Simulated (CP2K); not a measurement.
**SiCNCl2 (SMILES N#C[Si](Cl)Cl): GFN1-xTB**

Aim: the vertical doublet–quartet gap of SiCNCl2 at GFN1-xTB, from 2 runs. 

The calculation is run with CP2K 2026.2.

9 further runs of the same task are left out: 6 that didn't finish, 3 set aside as unsound or not needed. Runs told in other sessions of the task aren't counted.

## 1. The system as given

SiCNCl2 has 5 atoms, charge 0, and is taken as a doublet. SMILES: `N#C[Si](Cl)Cl`. Geometry: relaxed at PBE0-D4/def2-TZVP.

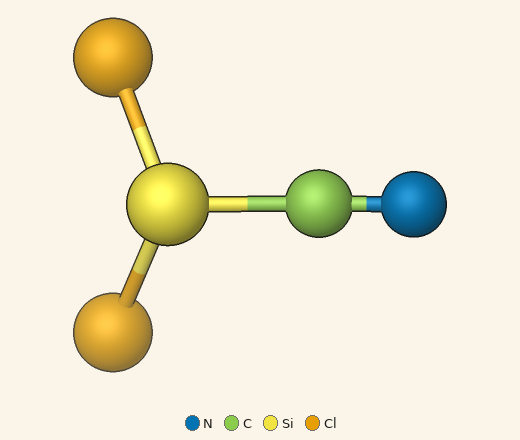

Viewed from a chosen angle; nitrogen blue, carbon green, silicon yellow, chlorine amber.

## 2. The energy at GFN1-xTB

job.inp reads:

```
&GLOBAL
 PROJECT_NAME job
 RUN_TYPE ENERGY
 PRINT_LEVEL MEDIUM
&END

&FORCE_EVAL
 METHOD QS
 &DFT
  CHARGE 0
  MULTIPLICITY 2
  SPIN_POLARIZED T
  &QS
   METHOD XTB
   EPS_DEFAULT 1.0E-10
   &XTB
    GFN_TYPE 1
    CHECK_ATOMIC_CHARGES F
   &END
  &END
  &POISSON
   PERIODIC NONE
   POISSON_SOLVER ANALYTIC
  &END
  &SCF
   SCF_GUESS ATOMIC
   EPS_SCF 1.0E-07
   MAX_SCF 40
   &OT ON
    MINIMIZER CG
    PRECONDITIONER FULL_ALL
   &END
   &OUTER_SCF
    EPS_SCF 1.0E-07
    MAX_SCF 10
   &END
  &END
  &PRINT
   &MOMENTS
    PERIODIC F
    REFERENCE COM
    MAX_MOMENT 1
   &END
   &MO_CUBES
    NLUMO 5
    NHOMO -1
    WRITE_CUBE F
   &END
   &HIRSHFELD OFF
   &END
  &END
 &END
 &SUBSYS
  &CELL
   ABC [angstrom] 13.2 13.5 12.5
   PERIODIC NONE
  &END
  &COORD
   N      1.201600    -1.321300     1.493500
   C      0.679800    -0.711000     0.665600
   Si    -0.019800     0.182100    -0.779800
   Cl    -1.952900    -0.397300    -0.997900
   Cl     0.141100     2.173800    -0.422800
  &END
  &TOPOLOGY
   &CENTER_COORDINATES
   &END
  &END
 &END
&END
```

The run is started by

```bash
$ OMP_NUM_THREADS=1 cp2k.psmp job.inp > job.out
```

Output:

```text
CP2K| version string:                                       CP2K version 2026.2
 CP2K| Input file name                                                   job.inp

 GLOBAL| Basis set file name                                           BASIS_SET
 GLOBAL| Potential file name                                           POTENTIAL
 GLOBAL| Coordinate file name                                      __STD_INPUT__
 GLOBAL| Method name                                                        CP2K
 GLOBAL| Project name                                                        job
 GLOBAL| Run type                                                         ENERGY
 GLOBAL| FFT library                                                       FFTW3
 GLOBAL| Diagonalization library                                       ScaLAPACK
 GLOBAL| Global print level                                               MEDIUM
 GLOBAL| Total number of message passing processes                             1
 GLOBAL| Number of threads for this process                                    1
 GLOBAL| CPU model name                                                  UNKNOWN

 CELL| Volume [angstrom^3]:                                          2227.500000
 CELL| Vector a [angstrom]:      13.200     0.000     0.000   |a| =    13.200000
 CELL| Vector b [angstrom]:       0.000    13.500     0.000   |b| =    13.500000
 CELL| Vector c [angstrom]:       0.000     0.000    12.500   |c| =    12.500000
 CELL| Angle (b,c), alpha [degree]:                                    90.000000
 CELL| Angle (a,c), beta  [degree]:                                    90.000000
 CELL| Angle (a,b), gamma [degree]:                                    90.000000
 CELL| Numerically orthorhombic:                                             YES
 CELL| Periodicity                                                          NONE

 GENERATE|  Preliminary Number of Bonds generated:                             0
 GENERATE|  Achieved consistency in connectivity generation.

 xTB| Parameter file                                             xTB1_parameters
 xTB| Basis expansion STO-NG                                                   6
 xTB| Basis expansion STO-NG for Hydrogen                                      4
 xTB| Repulsive pair potential accuracy                               0.1000E-09
 xTB| Repulsive enhancement factor                                      0.000000
 xTB| Halogen interaction potential                                            T
 xTB| Halogen interaction potential cutoff radius                         20.000
 xTB| Nonbonded interactions                                                   F
 xTB| vdW potential type:                                              DFTD3(BJ)
 xTB| D3 Dispersion: Parameter                                         dftd3.dat
 xTB| Huckel constants ks kp kd                        1.850     2.250     2.000
 xTB| Huckel constants ksp k2sh                                  2.080     2.850
 xTB| Mataga-Nishimoto exponent                                            2.000
 xTB| Repulsion potential exponent                                         1.500
 xTB| Coordination number scaling kcn(s) kcn(p) kc     0.006    -0.003    -0.005
 xTB| Electronegativity scaling                                           -0.007
 xTB| Halogen potential scaling kxr kx2                          1.300     0.440
 xTB| SCC mixer:                                                       AUTO
 xTB| tblite accuracy:                                                 1.000E+00
 xTB| tblite SCC mixer damping:                                            0.400
 xTB| tblite SCC mixer iterations:                                           250
 xTB| tblite SCC mixer memory:                                               250
 xTB| tblite SCC mixer solver:                                         GVD
 xTB| tblite SCC mixer omega0:                                         1.000E-02
 xTB| tblite SCC mixer min weight:                                     1.000E+00
 xTB| tblite SCC mixer max weight:                                     1.000E+05
 xTB| tblite SCC mixer weight factor:                                  1.000E-02

 vdW POTENTIAL|                                                   Pair Potential
 vdW POTENTIAL|          DFT-D3 (Version 3.1)
 vdW POTENTIAL|          Potential Form: S. Grimme et al, JCP 132: 154104 (2010)
 vdW POTENTIAL|          BJ Damping: S. Grimme et al, JCC 32: 1456 (2011)
 vdW POTENTIAL|          Cutoff Radius [Bohr]:                             15.00
 vdW POTENTIAL|          s6 Scaling Factor:                               1.0000
 vdW POTENTIAL|          a1 Damping Factor:                               0.6300
 vdW POTENTIAL|          s8 Scaling Factor:                               2.4000
 vdW POTENTIAL|          a2 Damping Factor:                               5.0000
 vdW POTENTIAL|          Cutoff for CN calculation:                   0.1000E-05

 ATOMIC KIND INFORMATION

  1. Atomic kind: N                                     Number of atoms:       1

     Orbital Basis Set                                           Nitrogen_STO-6G

       Number of orbital shell sets:                                           2
       Number of orbital shells:                                               2
       Number of primitive Cartesian functions:                               12
       Number of Cartesian basis functions:                                    4
       Number of spherical basis functions:                                    4
       Norm type:                                                              2

[... 114 lines left out ...]
 Spin 2

 Number of electrons:                                                         13
 Number of occupied orbitals:                                                 13
 Number of molecular orbitals:                                                13

 Number of orbital functions:                                                 35
 Number of independent orbital functions:                                     35

 SCF WAVEFUNCTION OPTIMIZATION

  ----------------------------------- OT ---------------------------------------
  Minimizer      : CG                  : conjugate gradient
  Preconditioner : FULL_ALL            : diagonalization, state selective
  Precond_solver : DEFAULT
  Line search    : 2PNT                : 2 energies, one gradient
  stepsize       :    0.15000000                  energy_gap     :    0.08000000
  eps_taylor     :   0.10000E-15                  max_taylor     :             4
  ----------------------------------- OT ---------------------------------------

  Step     Update method      Time    Convergence         Total energy    Change
  ------------------------------------------------------------------------------
     1 OT CG       0.15E+00    0.0     0.05725433       -15.5762442349 -1.56E+01
     - OT LS       0.73E-01    0.0                      -15.5645984114
     2 OT CG       0.73E-01    0.0     0.00345541       -15.6877624275 -1.12E-01
[... 29 lines of this table left out ...]
    17 OT CG       0.12E+00    0.0     0.00000005       -15.6895124744 -1.91E-12

  *** SCF run converged in    17 steps ***

  Core Hamiltonian energy:                                    -15.83515330956915
  Repulsive potential energy:                                   0.13596836858776
  Electronic energy:                                            0.01111947990627
  DFTB3 3rd order energy:                                       0.00116494569686
  Dispersion energy:                                           -0.00261195902767
  Correction for halogen bonding:                               0.00000000000000

  Total energy:                                               -15.68951247440593

  outer SCF iter =    1 RMS gradient =   0.49E-07 energy =        -15.6895124744
  outer SCF loop converged in   1 iterations or   33 steps

 MULLIKEN POPULATION ANALYSIS

 # Atom  Element  Kind  Atomic population (alpha,beta)   Net charge  Spin moment
      1   N          1           2.671049     2.603333    -0.274382     0.067716
      2   C          2           1.972100     1.889663     0.138236     0.082437
      3   Si         3           2.207185     1.510291     0.282524     0.696894
      4   Cl         4           3.574830     3.498353    -0.073183     0.076477
      5   Cl         4           3.574836     3.498360    -0.073195     0.076476
 # Total charge and spin        14.000000    13.000000     0.000000

 TB_DIPOLE| Dipole type                                             non-periodic
 TB_DIPOLE| Ref. Point [Bohr]      12.58050507      12.57069696      10.68711583
 TB_DIPOLE| Moment [a.u.]          -0.20546506       0.35085861      -0.82036053
 TB_DIPOLE| Moment [Debye]         -0.52224005       0.89179354      -2.08514828
 TB_DIPOLE| Derivative [a.u.]       0.00000000       0.00000000       0.00000000

 -------------------------------------------------------------------------------
 ----                             MULTIGRID INFO                            ----
 -------------------------------------------------------------------------------
 total grid count     :          3660              cutoff [a.u.]            1.00

 PW_GRID| Information for grid number                                          2
 PW_GRID| Cutoff [a.u.]                                                      1.0
 PW_GRID| spherical cutoff:                                                   NO
 PW_GRID|   Bounds   1             -6       5                Points:          12
 PW_GRID|   Bounds   2             -6       5                Points:          12
 PW_GRID|   Bounds   3             -6       5                Points:          12
 PW_GRID| Volume element (a.u.^3)   8.699         Volume (a.u.^3)     15031.9153
 PW_GRID| Grid span                                                    FULLSPACE

 POISSON| Solver                                                        ANALYTIC
 POISSON| Periodicity                                                       NONE

  Eigenvalues of the occupied subspace spin            1
 ---------------------------------------------
      -0.92691207     -0.92548950     -0.74185279     -0.61364970
      -0.53549475     -0.51324041     -0.50457901     -0.50151808
      -0.49787702     -0.49257227     -0.48521237     -0.47735030
      -0.46185630     -0.34258783
 Fermi Energy [eV] :   -9.322289

  Eigenvalues of the occupied subspace spin            2
 ---------------------------------------------
      -0.92691207     -0.92548950     -0.74185279     -0.61364970
      -0.53549475     -0.51324041     -0.50457901     -0.50151808
      -0.49787702     -0.49257227     -0.48521237     -0.47735030
      -0.46185630
 Fermi Energy [eV] :  -12.567749

 ENERGY| Total FORCE_EVAL ( QS ) energy [hartree]            -15.689512474405932

 MEMORY| Estimated peak process memory [MiB]                                 154

 -------------------------------------------------------------------------------
 ----                             MULTIGRID INFO                            ----
 -------------------------------------------------------------------------------
 total grid count     :          6617              cutoff [a.u.]            1.00

 -------------------------------------------------------------------------------
 -                                                                             -
 -                                T I M I N G                                  -
 -                                                                             -
 -------------------------------------------------------------------------------
 SUBROUTINE                       CALLS  ASD         SELF TIME        TOTAL TIME
                                MAXIMUM       AVERAGE  MAXIMUM  AVERAGE  MAXIMUM
 CP2K                                 1  1.0    0.005    0.005    0.317    0.317
 qs_energies                          1  2.0    0.000    0.000    0.256    0.256
 scf_env_do_scf                       1  3.0    0.000    0.000    0.250    0.250
 scf_env_do_scf_inner_loop           33  4.0    0.002    0.002    0.242    0.242
 qs_scf_new_mos                      33  5.0    0.000    0.000    0.228    0.228
 qs_scf_loop_do_ot                   33  6.0    0.000    0.000    0.228    0.228
 ot_scf_mini                         33  7.0    0.000    0.000    0.214    0.214
 dbcsr_multiply_generic            1022  9.9    0.013    0.013    0.204    0.204
 ot_mini                             33  8.0    0.000    0.000    0.108    0.108
 qs_ot_get_derivative                34  9.0    0.000    0.000    0.090    0.090
 make_m2s                          2044 10.9    0.006    0.006    0.087    0.087
 qs_ot_get_p                         68  7.9    0.000    0.000    0.068    0.068
 qs_ot_get_derivative_diag           32 10.0    0.000    0.000    0.067    0.067
 multiply_cannon                   1022 10.9    0.033    0.033    0.055    0.055
 qs_init_subsys                       1  2.0    0.002    0.002    0.055    0.055
 -------------------------------------------------------------------------------

 -------------------------------------------------------------------------------
```

Wall time 0.52 s (1 thread of Arm Neoverse V2, shared host).

[end of part 1 of 2]
